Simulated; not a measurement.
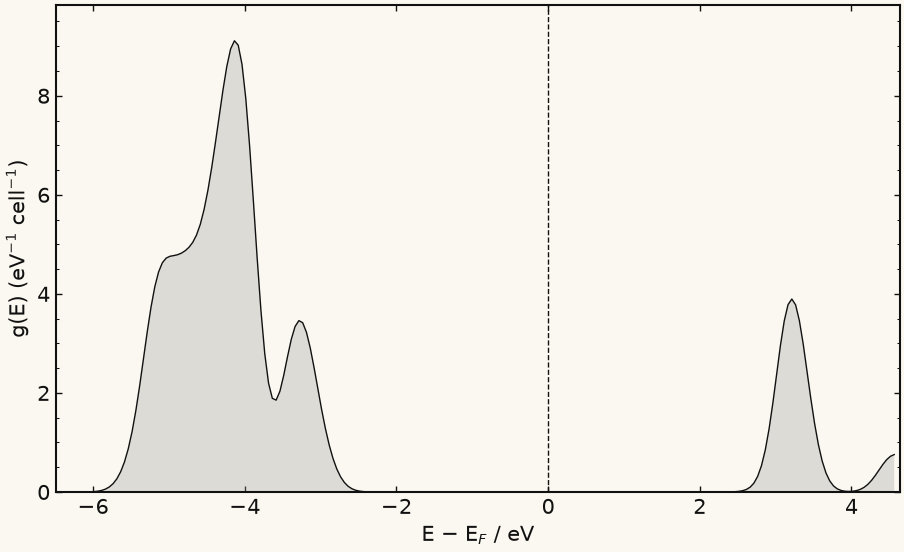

Write a caption that states what the plot shows.

Density of states of SrCl2, space group R3m (No. 160), 3 atoms in the cell, 3R (MoS2) bulk type. Method: DFT, HSE06, plane waves, PAW, no spin polarisation, 6×6×6 k mesh, 420 eV cutoff. Energies are counted from the Fermi level, put mid-gap where there is a gap. The curve is built from the levels of the k mesh with Gaussians 0.4 eV wide, which also blur the band edges.

There is a gap; over the k points computed it is 5.57 eV (direct among those points). The upper group of valence states starts about 2.9 eV under the valence-band top (which lies at −2.8 eV on this axis), with a gap beneath it; it holds about 12 electrons a cell. Within the window shown, the tallest peak of the filled states lies 1.3 eV under the valence-band top, at about 9.1 states per eV and cell.

The HSE06 single point behind this (3 atoms in its input) took 3.7 min on 2 threads of Arm Neoverse V1. The host was shared with other jobs. The program was a development build.
